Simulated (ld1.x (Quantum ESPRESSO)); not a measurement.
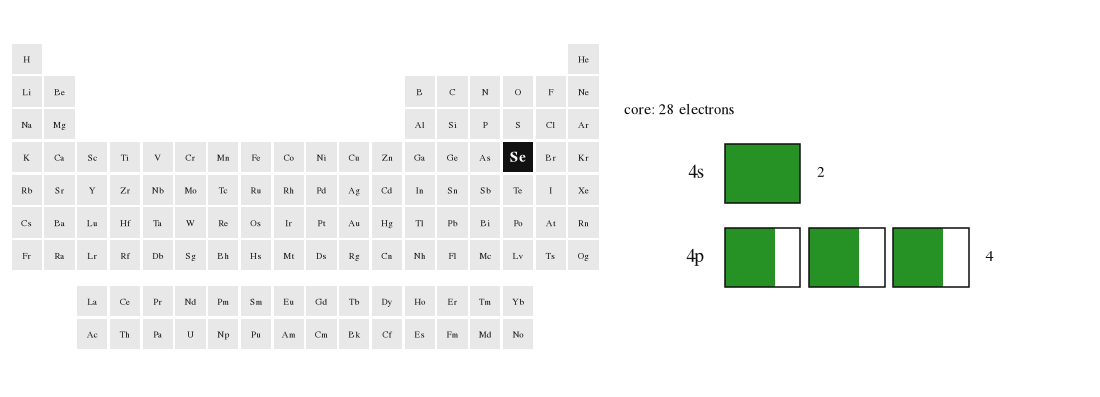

**Figure 1.** Left, the place of selenium in the periodic table; right, the valence shells of the reference configuration: a box for each of the 2l + 1 orbitals, shaded by the share of the shell that is filled, with the electron count at the right.

Pseudopotential generation for Se (part 1 of 2)

System: selenium (Se, Z = 34), core [Ar] 3d10, reference valence 4s2 4p4, valence charge 6.
Method: TM potential, LDA (PZ), scalar-relativistic, made with ld1.x (Quantum ESPRESSO) 7.5.

**Input**
```
 &input
   title='Se', zed=34., rel=1, dft='PZ', iswitch=3,
   config='[Ar] 3d10 4s2 4p4 4d-2',
   nld=3, rlderiv=1.95, eminld=-3.0, emaxld=5.0, deld=0.02
 /
 &inputp
   pseudotype=2, tm=.true., lloc=0,
   nlcc=.true., new_core_ps=.true., rcore=1.00,
   file_pseudopw='Se.UPF', file_wfcaegen='ae.wfc', file_wfcncgen='nc.wfc', file_beta='beta', file_chi='chi'
 /
3
4P  2  1   4.00   0.00  1.80  1.80  0.0
4D  3  2  -2.00   0.35  1.50  1.50  0.0
4S  1  0   2.00   0.00  1.25  1.25  0.0
 &test
   configts(1)='4s2 4p4'
 /
```

**Input of the test run**
```
 &input
   title='Se', zed=34., rel=1, dft='PZ', iswitch=2,
   config='[Ar] 3d10 4s2 4p4 4d-2'
 /
 &test
   file_pseudo='Se.UPF', nconf=10,
   configts(1)='4s2 4p4',
   configts(2)='4s2 4p3',
   configts(3)='4s2 4p2',
   configts(4)='4s2 4p1',
   configts(5)='4s2 4p3.5',
   configts(6)='4s0 4p6',
   configts(7)='4s2 4p4.3',
   configts(8)='4s1 4p5',
   configts(9)='4s2 4p4', lsdts(9)=1,
   configts(10)='4s2 4p3', lsdts(10)=1
 /
```

Hardware: 1 CPU thread, shared host.

Command:
```bash
ld1.x < Se.in > Se.out
```

**Output**
```
     Program LD1 v.7.5
     --------------------------- All-electron run ----------------------------

     Se
     scalar relativistic calculation

     atomic number is 34.00
     dft =PZ   lsd =0 sic =0 latt =0  beta=0.20 tr2=1.0E-14
     Exchange-correlation= PZ
                           (   1   1   0   0   0   0   0)
     mesh =1211 r(mesh) =  99.34906 a.u. xmin = -7.00 dx = 0.01250
     1 Ry =  13.60569312 eV, c = 137.03599908

     n l     nl                  e(Ry)          e(Ha)          e(eV)
     1 0     1S 1( 2.00)      -917.5336      -458.7668    -12483.6809
     2 0     2S 1( 2.00)      -117.9444       -58.9722     -1604.7146
     2 1     2P 1( 6.00)      -103.8482       -51.9241     -1412.9274
     3 0     3S 1( 2.00)       -15.6306        -7.8153      -212.6652
     3 1     3P 1( 6.00)       -11.2234        -5.6117      -152.7024
     3 2     3D 1(10.00)        -3.9239        -1.9619       -53.3868
     4 0     4S 1( 2.00)        -1.2852        -0.6426       -17.4855
     4 1     4P 1( 4.00)        -0.4896        -0.2448        -6.6608

     final scf error:  6.2E-15 reached in  25 iterations

     Etot =   -4853.574020 Ry,   -2426.787010 Ha,  -66036.238660 eV

     Ekin =    4950.988152 Ry,    2475.494076 Ha,   67361.625452 eV
     Encl =  -11707.512851 Ry,   -5853.756426 Ha, -159288.827085 eV
     Eh   =    2072.104553 Ry,    1036.052276 Ha,   28192.418660 eV
     Exc  =    -169.153873 Ry,     -84.576937 Ha,   -2301.455687 eV

     normalization and overlap integrals

     s(1S/1S) =  1.000000  <r> =   0.0441  <r2> =    0.0026  r(max) =   0.0287
     s(2S/2S) =  1.000000  <r> =   0.1962  <r2> =    0.0454  r(max) =   0.1651
     s(2P/2P) =  1.000000  <r> =   0.1713  <r2> =    0.0359  r(max) =   0.1318
     s(3S/3S) =  1.000000  <r> =   0.5752  <r2> =    0.3812  r(max) =   0.5021
     s(3P/3P) =  1.000000  <r> =   0.5904  <r2> =    0.4093  r(max) =   0.5021
     s(3D/3D) =  1.000000  <r> =   0.6311  <r2> =    0.4989  r(max) =   0.4487
     s(4S/4S) =  1.000000  <r> =   1.7891  <r2> =    3.6858  r(max) =   1.5085
     s(4P/4P) =  1.000000  <r> =   2.2974  <r2> =    6.2508  r(max) =   1.7970

     ------------------------ End of All-electron run ------------------------

     --------------------- Generating NC pseudopotential ---------------------

      Generating local pot.: lloc=0, matching radius rcloc =   1.2500

      Computing core charge for nlcc:

       r > 1.01 : true rho core
      Core charge pseudized with two Bessel functions
      Integrated core pseudo-charge :  14.73

      Wfc   4P  rcut= 1.820  Using Troullier-Martins method

      Wfc   4D  rcut= 1.490  Using Troullier-Martins method

     ------------------- End of pseudopotential generation -------------------

     --------------------------- All-electron run ----------------------------

     Se
     scalar relativistic calculation

     atomic number is 34.00
     dft =PZ   lsd =0 sic =0 latt =0  beta=0.20 tr2=1.0E-14
     Exchange-correlation= PZ
                           (   1   1   0   0   0   0   0)
     mesh =1211 r(mesh) =  99.34906 a.u. xmin = -7.00 dx = 0.01250
     1 Ry =  13.60569312 eV, c = 137.03599908

     n l     nl                  e(Ry)          e(Ha)          e(eV)
     1 0     1S 1( 2.00)      -917.5336      -458.7668    -12483.6809
     2 0     2S 1( 2.00)      -117.9444       -58.9722     -1604.7146
     2 1     2P 1( 6.00)      -103.8482       -51.9241     -1412.9274
     3 0     3S 1( 2.00)       -15.6306        -7.8153      -212.6652
     3 1     3P 1( 6.00)       -11.2234        -5.6117      -152.7024
     3 2     3D 1(10.00)        -3.9239        -1.9619       -53.3868
     4 0     4S 1( 2.00)        -1.2852        -0.6426       -17.4855
     4 1     4P 1( 4.00)        -0.4896        -0.2448        -6.6608

     final scf error:  6.2E-15 reached in  25 iterations

     Etot =   -4853.574020 Ry,   -2426.787010 Ha,  -66036.238660 eV

     Ekin =    4950.988152 Ry,    2475.494076 Ha,   67361.625452 eV
     Encl =  -11707.512851 Ry,   -5853.756426 Ha, -159288.827085 eV
     Eh   =    2072.104553 Ry,    1036.052276 Ha,   28192.418660 eV
     Exc  =    -169.153873 Ry,     -84.576937 Ha,   -2301.455687 eV

     normalization and overlap integrals

     s(1S/1S) =  1.000000  <r> =   0.0441  <r2> =    0.0026  r(max) =   0.0287
     s(2S/2S) =  1.000000  <r> =   0.1962  <r2> =    0.0454  r(max) =   0.1651
     s(2P/2P) =  1.000000  <r> =   0.1713  <r2> =    0.0359  r(max) =   0.1318
     s(3S/3S) =  1.000000  <r> =   0.5752  <r2> =    0.3812  r(max) =   0.5021
     s(3P/3P) =  1.000000  <r> =   0.5904  <r2> =    0.4093  r(max) =   0.5021
     s(3D/3D) =  1.000000  <r> =   0.6311  <r2> =    0.4989  r(max) =   0.4487
     s(4S/4S) =  1.000000  <r> =   1.7891  <r2> =    3.6858  r(max) =   1.5085
     s(4P/4P) =  1.000000  <r> =   2.2974  <r2> =    6.2508  r(max) =   1.7970

     ------------------------ End of All-electron run ------------------------

     Computing logarithmic derivative in   1.94918
     Computing logarithmic derivative in   1.94918
     Computing the partial wave expansion
       no projector for channel:   0
     R is outside the sphere for l=    1 j= 0.00
     R is outside the sphere for l=    2 j= 0.00

     ---------------------- Testing the pseudopotential ----------------------

     Se
     scalar relativistic calculation

     atomic number is 34.00   valence charge is  6.00
     dft =PZ   lsd =0 sic =0 latt =0  beta=0.20 tr2=1.0E-14
     mesh =1211 r(mesh) =  99.34906 xmin = -7.00 dx = 0.01250

     n l     nl             e AE (Ry)        e PS (Ry)    De AE-PS (Ry)
     1 0     4S   1( 2.00)       -1.28516       -1.28516        0.00000
     2 1     4P   1( 4.00)       -0.48956       -0.48956        0.00000

     eps = 5.6E-15  iter = 12

     Etot =   -4853.574020 Ry,   -2426.787010 Ha,  -66036.238660 eV
     Etotps =   -55.991268 Ry,     -27.995634 Ha,    -761.800008 eV

     Ekin =       6.075323 Ry,       3.037662 Ha,      82.658984 eV
     Encl =     -35.466794 Ry,     -17.733397 Ha,    -482.550313 eV
     Ehrt =      15.335923 Ry,       7.667961 Ha,     208.655857 eV
     Ecxc =     -41.912255 Ry,     -20.956127 Ha,    -570.245278 eV
     (Ecc =     -37.002578 Ry,     -18.501289 Ha,    -503.445717 eV)
     Epseu=      -0.023465 Ry,      -0.011733 Ha,      -0.319258 eV

     ---------------------- End of pseudopotential test ----------------------
```

**Output of the test run (extracts)**
```
     ---------------------- Testing the pseudopotential ----------------------

     Se
     scalar relativistic calculation

     atomic number is 34.00   valence charge is  6.00
     dft =PZ   lsd =0 sic =0 latt =0  beta=0.20 tr2=1.0E-14
     mesh =1211 r(mesh) =  99.34906 xmin = -7.00 dx = 0.01250

     n l     nl             e AE (Ry)        e PS (Ry)    De AE-PS (Ry)
     1 0     4S   1( 2.00)       -1.28516       -1.28516        0.00000
     2 1     4P   1( 4.00)       -0.48956       -0.48956        0.00000

     eps = 5.7E-15  iter = 12

     Etot =   -4853.574020 Ry,   -2426.787010 Ha,  -66036.238661 eV
     Etotps =   -55.991268 Ry,     -27.995634 Ha,    -761.800008 eV

     Ekin =       6.075323 Ry,       3.037662 Ha,      82.658984 eV
     Encl =     -35.466794 Ry,     -17.733397 Ha,    -482.550313 eV
     Ehrt =      15.335923 Ry,       7.667961 Ha,     208.655857 eV
     Ecxc =     -41.912255 Ry,     -20.956127 Ha,    -570.245278 eV
     (Ecc =     -37.002578 Ry,     -18.501289 Ha,    -503.445717 eV)
     Epseu=      -0.023465 Ry,      -0.011733 Ha,      -0.319258 eV

     ---------------------- End of pseudopotential test ----------------------

     ---------------------- Testing the pseudopotential ----------------------

     Se
     scalar relativistic calculation

     atomic number is 34.00   valence charge is  6.00
     dft =PZ   lsd =0 sic =0 latt =0  beta=0.20 tr2=1.0E-14
     mesh =1211 r(mesh) =  99.34906 xmin = -7.00 dx = 0.01250

     n l     nl             e AE (Ry)        e PS (Ry)    De AE-PS (Ry)
     1 0     4S   1( 2.00)       -1.99043       -1.99168        0.00125
     2 1     4P   1( 3.00)       -1.14576       -1.14640        0.00065

     eps = 1.0E-14  iter = 10

     Etot =   -4852.764894 Ry,   -2426.382447 Ha,  -66025.229941 eV
     Etotps =   -55.181741 Ry,     -27.590871 Ha,    -750.785834 eV
     dEtot_ae =       0.809126 Ry
     dEtot_ps =       0.809527 Ry,   Delta E=      -0.000401 Ry

     Ekin =       5.563835 Ry,       2.781918 Ha,      75.699835 eV
     Encl =     -30.880513 Ry,     -15.440256 Ha,    -420.150778 eV
     Ehrt =      11.466606 Ry,       5.733303 Ha,     156.011124 eV
     Ecxc =     -41.313588 Ry,     -20.656794 Ha,    -562.100007 eV
     (Ecc =     -37.002578 Ry,     -18.501289 Ha,    -503.445717 eV)
     Epseu=      -0.018081 Ry,      -0.009041 Ha,      -0.246008 eV

     ---------------------- End of pseudopotential test ----------------------

     ---------------------- Testing the pseudopotential ----------------------

     Se
     scalar relativistic calculation

     atomic number is 34.00   valence charge is  6.00
     dft =PZ   lsd =0 sic =0 latt =0  beta=0.20 tr2=1.0E-14
     mesh =1211 r(mesh) =  99.34906 xmin = -7.00 dx = 0.01250

     n l     nl             e AE (Ry)        e PS (Ry)    De AE-PS (Ry)
     1 0     4S   1( 2.00)       -2.78636       -2.79000        0.00364
     2 1     4P   1( 2.00)       -1.88946       -1.89125        0.00179

     eps = 8.7E-16  iter =  9

     Etot =   -4851.253885 Ry,   -2425.626942 Ha,  -66004.671617 eV
     Etotps =   -53.669297 Ry,     -26.834649 Ha,    -730.207990 eV
     dEtot_ae =       2.320135 Ry
     dEtot_ps =       2.321970 Ry,   Delta E=      -0.001836 Ry

     Ekin =       4.733454 Ry,       2.366727 Ha,      64.401916 eV
     Encl =     -25.610365 Ry,     -12.805182 Ha,    -348.446763 eV
     Ehrt =       7.835021 Ry,       3.917511 Ha,     106.600893 eV
     Ecxc =     -40.615938 Ry,     -20.307969 Ha,    -552.607983 eV
     (Ecc =     -37.002578 Ry,     -18.501289 Ha,    -503.445717 eV)
     Epseu=      -0.011470 Ry,      -0.005735 Ha,      -0.156053 eV

     ---------------------- End of pseudopotential test ----------------------

     ---------------------- Testing the pseudopotential ----------------------

     Se
     scalar relativistic calculation

     atomic number is 34.00   valence charge is  6.00
     dft =PZ   lsd =0 sic =0 latt =0  beta=0.20 tr2=1.0E-14
     mesh =1211 r(mesh) =  99.34906 xmin = -7.00 dx = 0.01250

     n l     nl             e AE (Ry)        e PS (Ry)    De AE-PS (Ry)
     1 0     4S   1( 2.00)       -3.65173       -3.65878        0.00704  !
     2 1     4P   1( 1.00)       -2.70115       -2.70406        0.00291

     eps = 1.8E-15  iter =  7

     Etot =   -4848.963964 Ry,   -2424.481982 Ha,  -65973.515664 eV
     Etotps =   -51.376630 Ry,     -25.688315 Ha,    -699.014662 eV
     dEtot_ae =       4.610055 Ry
     dEtot_ps =       4.614638 Ry,   Delta E=      -0.004583 Ry

     Ekin =       3.586755 Ry,       1.793378 Ha,      48.800294 eV
     Encl =     -19.809103 Ry,      -9.904551 Ha,    -269.516573 eV
     Ehrt =       4.704664 Ry,       2.352332 Ha,      64.010216 eV
     Ecxc =     -39.853938 Ry,     -19.926969 Ha,    -542.240456 eV
     (Ecc =     -37.002578 Ry,     -18.501289 Ha,    -503.445717 eV)
     Epseu=      -0.005008 Ry,      -0.002504 Ha,      -0.068141 eV

     ---------------------- End of pseudopotential test ----------------------

     ---------------------- Testing the pseudopotential ----------------------

     Se
     scalar relativistic calculation

     atomic number is 34.00   valence charge is  6.00
     dft =PZ   lsd =0 sic =0 latt =0  beta=0.20 tr2=1.0E-14
     mesh =1211 r(mesh) =  99.34906 xmin = -7.00 dx = 0.01250

     n l     nl             e AE (Ry)        e PS (Ry)    De AE-PS (Ry)
     1 0     4S   1( 2.00)       -1.62460       -1.62509        0.00048
     2 1     4P   1( 3.50)       -0.80506       -0.80531        0.00025

     eps = 6.7E-15  iter = 11

     Etot =   -4853.251556 Ry,   -2426.625778 Ha,  -66031.851320 eV
     Etotps =   -55.668699 Ry,     -27.834349 Ha,    -757.411231 eV
     dEtot_ae =       0.322464 Ry
     dEtot_ps =       0.322569 Ry,   Delta E=      -0.000106 Ry

     Ekin =       5.859676 Ry,       2.929838 Ha,      79.724950 eV
     Encl =     -33.272385 Ry,     -16.636193 Ha,    -452.693864 eV
     Ehrt =      13.392955 Ry,       6.696478 Ha,     182.220442 eV
     Ecxc =     -41.627935 Ry,     -20.813968 Ha,    -566.376910 eV
     (Ecc =     -37.002578 Ry,     -18.501289 Ha,    -503.445717 eV)
     Epseu=      -0.021009 Ry,      -0.010505 Ha,      -0.285848 eV

     ---------------------- End of pseudopotential test ----------------------

     ---------------------- Testing the pseudopotential ----------------------

     Se
     scalar relativistic calculation

     atomic number is 34.00   valence charge is  6.00
     dft =PZ   lsd =0 sic =0 latt =0  beta=0.20 tr2=1.0E-14
     mesh =1211 r(mesh) =  99.34906 xmin = -7.00 dx = 0.01250

     n l     nl             e AE (Ry)        e PS (Ry)    De AE-PS (Ry)
     1 0     4S   1( 0.00)       -1.40355       -1.40825        0.00470
     2 1     4P   1( 6.00)       -0.57600       -0.57728        0.00128

     eps = 2.0E-15  iter = 15

     Etot =   -4851.950121 Ry,   -2425.975061 Ha,  -66014.144401 eV
     Etotps =   -54.364163 Ry,     -27.182082 Ha,    -739.662123 eV
     dEtot_ae =       1.623898 Ry
     dEtot_ps =       1.627105 Ry,   Delta E=      -0.003206 Ry

     Ekin =       7.222400 Ry,       3.611200 Ha,      98.265757 eV
     Encl =     -34.722315 Ry,     -17.361157 Ha,    -472.421158 eV
     Ehrt =      14.773825 Ry,       7.386912 Ha,     201.008128 eV
     Ecxc =     -41.605820 Ry,     -20.802910 Ha,    -566.076013 eV
     (Ecc =     -37.002578 Ry,     -18.501289 Ha,    -503.445717 eV)
     Epseu=      -0.032254 Ry,      -0.016127 Ha,      -0.438837 eV

     ---------------------- End of pseudopotential test ----------------------

     ---------------------- Testing the pseudopotential ----------------------

     Se
     scalar relativistic calculation

     atomic number is 34.00   valence charge is  6.00
     dft =PZ   lsd =0 sic =0 latt =0  beta=0.20 tr2=1.0E-14
     mesh =1211 r(mesh) =  99.34906 xmin = -7.00 dx = 0.01250

     n l     nl             e AE (Ry)        e PS (Ry)    De AE-PS (Ry)
     1 0     4S   1( 2.00)       -1.09666       -1.09649       -0.00017
     2 1     4P   1( 4.30)       -0.31452       -0.31445       -0.00008

     eps = 7.5E-15  iter = 12

     Etot =   -4853.694314 Ry,   -2426.847157 Ha,  -66037.875349 eV
     Etotps =   -56.111573 Ry,     -28.055786 Ha,    -763.436838 eV
     dEtot_ae =      -0.120294 Ry
     dEtot_ps =      -0.120305 Ry,   Delta E=       0.000010 Ry

     Ekin =       6.165928 Ry,       3.082964 Ha,      83.891730 eV
     Encl =     -36.671596 Ry,     -18.335798 Ha,    -498.942478 eV
     Ehrt =      16.484063 Ry,       8.242032 Ha,     224.277104 eV
     Ecxc =     -42.065320 Ry,     -21.032660 Ha,    -572.327832 eV
     (Ecc =     -37.002578 Ry,     -18.501289 Ha,    -503.445717 eV)
     Epseu=      -0.024649 Ry,      -0.012324 Ha,      -0.335361 eV

     ---------------------- End of pseudopotential test ----------------------

     ---------------------- Testing the pseudopotential ----------------------

     Se
     scalar relativistic calculation

     atomic number is 34.00   valence charge is  6.00
     dft =PZ   lsd =0 sic =0 latt =0  beta=0.20 tr2=1.0E-14
     mesh =1211 r(mesh) =  99.34906 xmin = -7.00 dx = 0.01250

     n l     nl             e AE (Ry)        e PS (Ry)    De AE-PS (Ry)
     1 0     4S   1( 1.00)       -1.34637       -1.34835        0.00198
     2 1     4P   1( 5.00)       -0.53416       -0.53466        0.00050

     eps = 5.7E-15  iter =  7

     Etot =   -4852.770045 Ry,   -2426.385023 Ha,  -66025.300033 eV
     Etotps =   -55.186545 Ry,     -27.593273 Ha,    -750.851198 eV
     dEtot_ae =       0.803974 Ry
     dEtot_ps =       0.804723 Ry,   Delta E=      -0.000748 Ry

     Ekin =       6.629293 Ry,       3.314646 Ha,      90.196120 eV
     Encl =     -35.066040 Ry,     -17.533020 Ha,    -477.097778 eV
     Ehrt =      15.036096 Ry,       7.518048 Ha,     204.576510 eV
     Ecxc =     -41.757697 Ry,     -20.878848 Ha,    -568.142408 eV
     (Ecc =     -37.002578 Ry,     -18.501289 Ha,    -503.445717 eV)
     Epseu=      -0.028197 Ry,      -0.014099 Ha,      -0.383643 eV

     ---------------------- End of pseudopotential test ----------------------

     ---------------------- Testing the pseudopotential ----------------------

     Se
     scalar relativistic calculation

     atomic number is 34.00   valence charge is  6.00
     dft =PZ   lsd =1 sic =0 latt =0  beta=0.20 tr2=1.0E-14
     mesh =1211 r(mesh) =  99.34906 xmin = -7.00 dx = 0.01250

     n l     nl             e AE (Ry)        e PS (Ry)    De AE-PS (Ry)
     1 0     4S   1( 1.00)       -1.32318       -1.32318       -0.00000
     2 1     4P   1( 3.00)       -0.52533       -0.52538        0.00006
     1 0     4S   2( 1.00)       -1.22852       -1.22830       -0.00022
     2 1     4P   2( 1.00)       -0.43740       -0.43720       -0.00021

     eps = 4.2E-15  iter =  9

     Etot =   -4853.617623 Ry,   -2426.808811 Ha,  -66036.831909 eV
     Etotps =   -56.035016 Ry,     -28.017508 Ha,    -762.395230 eV
     dEtot_ae =      -0.043603 Ry
     dEtot_ps =      -0.043748 Ry,   Delta E=       0.000145 Ry

     Ekin =       6.097204 Ry,       3.048602 Ha,      82.956685 eV
     Encl =     -35.509091 Ry,     -17.754545 Ha,    -483.125791 eV
     Ehrt =      15.367054 Ry,       7.683527 Ha,     209.079415 eV
     Ecxc =     -41.966199 Ry,     -20.983099 Ha,    -570.979221 eV
     (Ecc =     -37.002578 Ry,     -18.501289 Ha,    -503.445717 eV)
     Epseu=      -0.023984 Ry,      -0.011992 Ha,      -0.326318 eV

     ---------------------- End of pseudopotential test ----------------------

     ---------------------- Testing the pseudopotential ----------------------

     Se
     scalar relativistic calculation

     atomic number is 34.00   valence charge is  6.00
     dft =PZ   lsd =1 sic =0 latt =0  beta=0.20 tr2=1.0E-14
     mesh =1211 r(mesh) =  99.34906 xmin = -7.00 dx = 0.01250

     n l     nl             e AE (Ry)        e PS (Ry)    De AE-PS (Ry)
     1 0     4S   1( 1.00)       -2.05152       -2.05252        0.00100
     2 1     4P   1( 3.00)       -1.20539       -1.20608        0.00069
     1 0     4S   2( 1.00)       -1.88058       -1.88148        0.00090
     2 1     4P   2( 0.00)       -1.03860       -1.03870        0.00009

     eps = 6.7E-15  iter =  9

     Etot =   -4852.885298 Ry,   -2426.442649 Ha,  -66026.868122 eV
     Etotps =   -55.302661 Ry,     -27.651330 Ha,    -752.431033 eV
     dEtot_ae =       0.688722 Ry
     dEtot_ps =       0.688607 Ry,   Delta E=       0.000115 Ry

     Ekin =       5.616190 Ry,       2.808095 Ha,      76.412164 eV
     Encl =     -30.965316 Ry,     -15.482658 Ha,    -421.304587 eV
     Ehrt =      11.522318 Ry,       5.761159 Ha,     156.769120 eV
     Ecxc =     -41.456398 Ry,     -20.728199 Ha,    -564.043035 eV
     (Ecc =     -37.002578 Ry,     -18.501289 Ha,    -503.445717 eV)
     Epseu=      -0.019455 Ry,      -0.009727 Ha,      -0.264695 eV

     ---------------------- End of pseudopotential test ----------------------
```

(Continued in part 2.) Outcome of the run: generated, with a ghost state.

Cost: the calculation behind this took 2.2 s (wall time) on one thread (processor not recorded).
